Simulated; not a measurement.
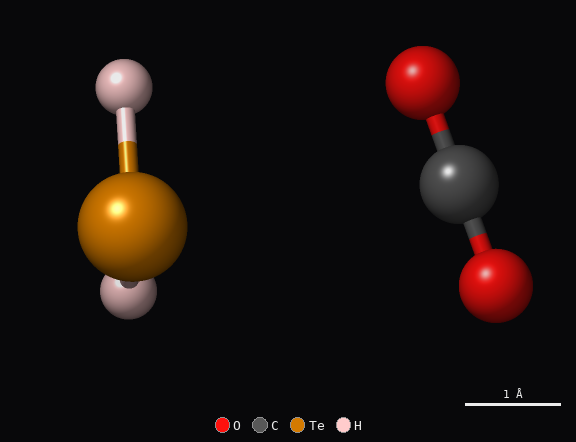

This is the input geometry for a relaxation of CH₂O₂Te (coarse preliminary run). A ball-and-stick model, seen face on.

Method: RKS PBE-D4/def2-SVP.

Input file:
```yaml
crystal:
  periodic: [false, false, false]
  atoms:
    - {symbol: O, position_ang: [0.425900, 1.032100, -1.416900]}
    - {symbol: C, position_ang: [0.016200, 0.016800, -1.747000]}
    - {symbol: O, position_ang: [-0.400600, -0.993900, -2.081700]}
    - {symbol: Te, position_ang: [0.488800, -0.623100, 1.769600]}
    - {symbol: H, position_ang: [-1.141700, -0.443400, 1.727800]}
    - {symbol: H, position_ang: [0.611400, 1.011300, 1.748200]}
basis:
  gaussian: {orbitals: def2-SVP}
hamiltonian: {xc: pbe, dispersion: d4}
relax: {f_tol: 0.03, max_steps: 250}
```

Run as
```bash
dft run in.yaml --threads 4 --pin off --events-out ev --progress --plain --max-ram 9574MiB
```

What does the optimiser find from here?

Answer. The energy falls by 14.9 kJ/mol in 18 accepted moves (20 points after the start). Largest force component: 3.3 eV/Å at the start, 0.025 eV/Å at the end. The line search rejected the trial steps at points 10, 12 of the run, counted from 0. The forces were under the threshold at step 4 (counted from 0), but the run went on from there. O1 moves most after the best rigid fit: 0.59 Å. Largest moves by element: O 0.59 Å, H 0.56 Å, C 0.19 Å, Te 0.12 Å. Among the contacts that change: Te4–H5 1.641 → 1.679 Å, C2–O3 1.143 → 1.175 Å, O1–C2 1.144 → 1.174 Å.

Step by step:

```csv
step,"E − E(0), kJ/mol","largest force component, eV/Å",note
0,0.00,3.2924,
1,-13.69,0.2604,
2,-14.30,0.1035,
3,-14.44,0.0798,
4,-14.56,0.0108,
5,-14.58,0.0909,
6,-14.60,0.0662,
7,-14.66,0.0795,
8,-14.69,0.0447,
9,-14.73,0.0092,
10,-14.34,0.6158,rejected
11,-14.76,0.0775,
12,-14.71,0.2437,rejected
13,-14.79,0.0791,
14,-14.80,0.1300,
15,-14.82,0.0980,
16,-14.87,0.0566,
17,-14.88,0.0904,
18,-14.91,0.0672,
19,-14.92,0.0280,
20,-14.94,0.0252,
```

The structure at the end:

```xyz
6

O     0.6468    1.0388   -1.9680
C     0.0395    0.0342   -1.9361
O    -0.5731   -0.9688   -1.9308
Te    0.5323   -0.5294    1.7021
H    -1.1392   -0.6152    1.8358
H     0.4937    1.0402    2.2972
```

The end point in the same view:

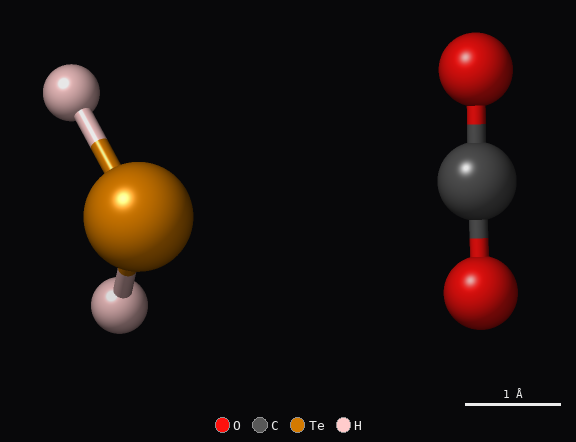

Limits of the set-up: the start holds two separate molecules, 3.2 Å apart at their closest, whose relative position is a soft coordinate.

Timing: the run behind this (6 atoms in its input) needed 11 s on 4 threads of Arm Neoverse V2. The host was shared, and the program was a development build.
